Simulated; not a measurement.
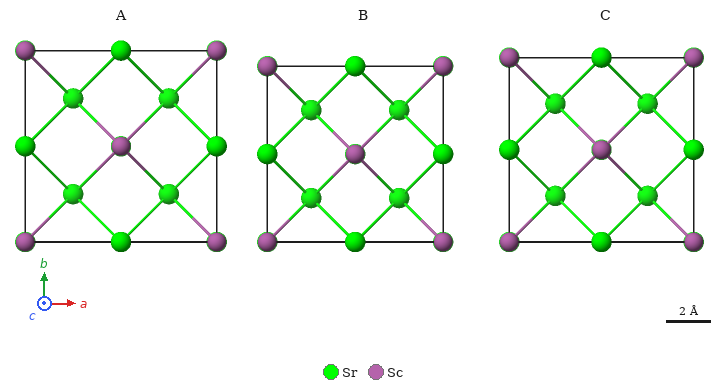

3 geometries from one relaxation of a crystal of Sr3Sc (built on the BiF3 (D0_3)_225 type) (coarse preliminary run), in shuffled order. The picture is a ball-and-stick view of the conventional cell (4 times the calculation's cell), seen along the c axis. Lengths and directions refer to the drawn axes.

Case: BiF3 (D0_3) type (Fm-3m, No. 225).

The calculation used DFT PBE, scalar-relativistic, plane waves, PAW. Settings: plane-wave cutoff 420 eV; k-point mesh 4 × 4 × 4; occupations gaussian; smearing width 0.1 eV; no spin polarisation; cell and atoms relaxed; force threshold 0.04 eV/Å; at most 70 steps.

Question: Put them in the order of the run, from the start to the converged end.

Answer: B, C, A. They are steps 0, 1, 4, at +0.716 eV per cell of the calculation, +0.135 eV per cell of the calculation relative to the last. No atom moves by more than 0.005 Å relative to the cell. The drawn cell changes as follows: a = b = c 8.118 → 8.837 Å (+8.9 %); the volume changes by +29.0 %. Some distances before and after: Sc–Sr 3.515 → 3.826 Å, Sr–Sr 3.515 → 3.826 Å. The space group stays Fm-3m (No. 225). The energy falls by 0.716 eV per cell of the calculation in 3 accepted moves (4 points after the start). All forces vanish by symmetry, so only the cell relaxes. The pressure goes from 7.01 to 0.08 GPa. The SCF was repeated once at an unchanged geometry on a basis and grid sized afresh for the cell, which shifted the energy by 1.8 meV per cell of the calculation at most.

Cost: the PBE cell relaxation behind this (4 atoms in its input) took 12 s (wall time) on one thread of Arm Neoverse V1, with a peak memory of 0.4 GiB. Launch command: `dft run input.yaml --threads 1 --pin off --max-ram 2560MiB --backend cpu --events-out ev --progress --plain --runs-dir out`. The host was shared, so the time is rough. The program was a development build.
